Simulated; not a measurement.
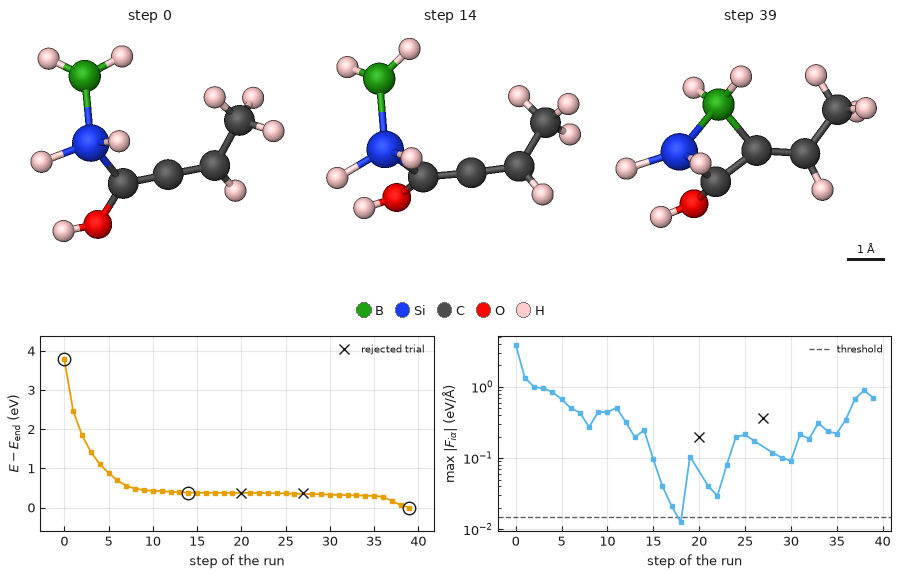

Frames of a relaxation of C₄H₉BOSi, marked on the history of the run. Style: ball-and-stick. Shown at a tilt.

The run was meant to prepare an end point of a later path (torsion) calculation, from a guessed geometry; whether the relaxed structure still is that end point isn't judged here.

Computed with RKS PBE0-D4/6-31G.

The input:
```yaml
crystal:
  periodic: [false, false, false]
  atoms:
    - { symbol: B, position_ang: [0.5358, -2.4462, -0.1024] }
    - { symbol: Si, position_ang: [1.5742, -0.8622, -0.5592] }
    - { symbol: C, position_ang: [0.4664, 0.5044, -1.1909] }
    - { symbol: O, position_ang: [0.6902, 0.9777, -2.4864] }
    - { symbol: C, position_ang: [-0.387, 1.0208, -0.3995] }
    - { symbol: C, position_ang: [-1.2782, 1.5627, 0.4192] }
    - { symbol: C, position_ang: [-1.4789, 0.9864, 1.7899] }
    - { symbol: H, position_ang: [-0.3256, -2.2884, 0.6919] }
    - { symbol: H, position_ang: [0.669, -3.4123, -0.6254] }
    - { symbol: H, position_ang: [2.5517, -1.2324, -1.5731] }
    - { symbol: H, position_ang: [2.2848, -0.406, 0.6639] }
    - { symbol: H, position_ang: [1.3154, 0.5791, -3.1037] }
    - { symbol: H, position_ang: [-1.91, 2.4224, 0.0733] }
    - { symbol: H, position_ang: [-1.3387, 1.7836, 2.561] }
    - { symbol: H, position_ang: [-0.8384, 0.104, 1.9942] }
    - { symbol: H, position_ang: [-2.5536, 0.684, 1.8915] }
basis:
  gaussian: { orbitals: "6-31G" }
hamiltonian:
  xc: pbe0
  dispersion: d4
relax:
  f_tol: 0.015
  max_steps: 40
```

Launched with:
```bash
dft run input.yaml --threads 1 --pin off --max-ram 2048MiB --backend cpu --events-out ev --progress --plain --runs-dir out
```

Question: What happens along the run?

Answer: The relaxation stopped without meeting its thresholds, so the last structure isn't shown to be converged. It used up its limit of 40 steps. After 37 accepted moves (39 points after the start) the energy has fallen by 3.780 eV. The largest force component goes from 3.9 to 0.7 eV/Å. The line search rejected the trial steps at points 20, 27 of the run, counted from 0. The forces were under the threshold at step 18 (counted from 0), but the run went on from there. The largest move after the best rigid fit is that of H9, 1.67 Å. Largest moves by element: H 1.67 Å, B 1.21 Å, C 0.77 Å, O 0.66 Å, Si 0.59 Å. Some distances before and after: B1–C5 3.600 → 1.673 Å, B1–C3 3.146 → 2.102 Å, C3–C5 1.273 → 1.421 Å, B1–Si2 1.948 → 2.093 Å. New bonds form: B1–C5 (3.60 → 1.67 Å). Among the angles between lasting bonds that change: B1–Si2–C3 111.0° → 63.1°, C3–C5–C6 179.7° → 139.9°, B1–Si2–H10 108.3° → 129.3°. Cost: 4.3 min on 1 thread of Arm Neoverse V2 (shared host), peak memory 0.22 GiB. From step 0 to 14: H13 moves most (1.71 Å), energy −3.397 eV. From step 14 to 39: H9 moves most (1.56 Å), energy −0.383 eV.

```json
{"step": "0", "E − E(0), eV": "0.0000", "largest force component, eV/Å": "3.9065", "note": ""}
{"step": "1", "E − E(0), eV": "-1.3158", "largest force component, eV/Å": "1.3429", "note": ""}
{"step": "2", "E − E(0), eV": "-1.9302", "largest force component, eV/Å": "0.9970", "note": ""}
{"step": "3", "E − E(0), eV": "-2.3597", "largest force component, eV/Å": "0.9538", "note": ""}
{"step": "4", "E − E(0), eV": "-2.6693", "largest force component, eV/Å": "0.8422", "note": ""}
{"step": "5", "E − E(0), eV": "-2.8987", "largest force component, eV/Å": "0.6703", "note": ""}
{"step": "6", "E − E(0), eV": "-3.0860", "largest force component, eV/Å": "0.5031", "note": ""}
{"step": "7", "E − E(0), eV": "-3.2236", "largest force component, eV/Å": "0.4341", "note": ""}
{"step": "8", "E − E(0), eV": "-3.2981", "largest force component, eV/Å": "0.2734", "note": ""}
{"step": "9", "E − E(0), eV": "-3.3309", "largest force component, eV/Å": "0.4439", "note": ""}
{"step": "10", "E − E(0), eV": "-3.3540", "largest force component, eV/Å": "0.4420", "note": ""}
{"step": "12", "E − E(0), eV": "-3.3744", "largest force component, eV/Å": "0.3215", "note": ""}
{"step": "13", "E − E(0), eV": "-3.3925", "largest force component, eV/Å": "0.1958", "note": ""}
{"step": "15", "E − E(0), eV": "-3.4011", "largest force component, eV/Å": "0.0970", "note": ""}
{"step": "16", "E − E(0), eV": "-3.4019", "largest force component, eV/Å": "0.0403", "note": ""}
{"step": "18", "E − E(0), eV": "-3.4036", "largest force component, eV/Å": "0.0125", "note": ""}
{"step": "19", "E − E(0), eV": "-3.4046", "largest force component, eV/Å": "0.1051", "note": ""}
{"step": "21", "E − E(0), eV": "-3.4058", "largest force component, eV/Å": "0.0405", "note": ""}
{"step": "22", "E − E(0), eV": "-3.4076", "largest force component, eV/Å": "0.0295", "note": ""}
{"step": "24", "E − E(0), eV": "-3.4136", "largest force component, eV/Å": "0.1949", "note": ""}
{"step": "25", "E − E(0), eV": "-3.4168", "largest force component, eV/Å": "0.2146", "note": ""}
{"step": "27", "E − E(0), eV": "-3.4155", "largest force component, eV/Å": "0.3671", "note": "rejected"}
{"step": "28", "E − E(0), eV": "-3.4342", "largest force component, eV/Å": "0.1192", "note": ""}
{"step": "30", "E − E(0), eV": "-3.4484", "largest force component, eV/Å": "0.0914", "note": ""}
{"step": "31", "E − E(0), eV": "-3.4563", "largest force component, eV/Å": "0.2147", "note": ""}
{"step": "33", "E − E(0), eV": "-3.4695", "largest force component, eV/Å": "0.3115", "note": ""}
{"step": "34", "E − E(0), eV": "-3.4716", "largest force component, eV/Å": "0.2385", "note": ""}
{"step": "36", "E − E(0), eV": "-3.5003", "largest force component, eV/Å": "0.3473", "note": ""}
{"step": "37", "E − E(0), eV": "-3.6070", "largest force component, eV/Å": "0.6796", "note": ""}
{"step": "39", "E − E(0), eV": "-3.7802", "largest force component, eV/Å": "0.6973", "note": ""}
```
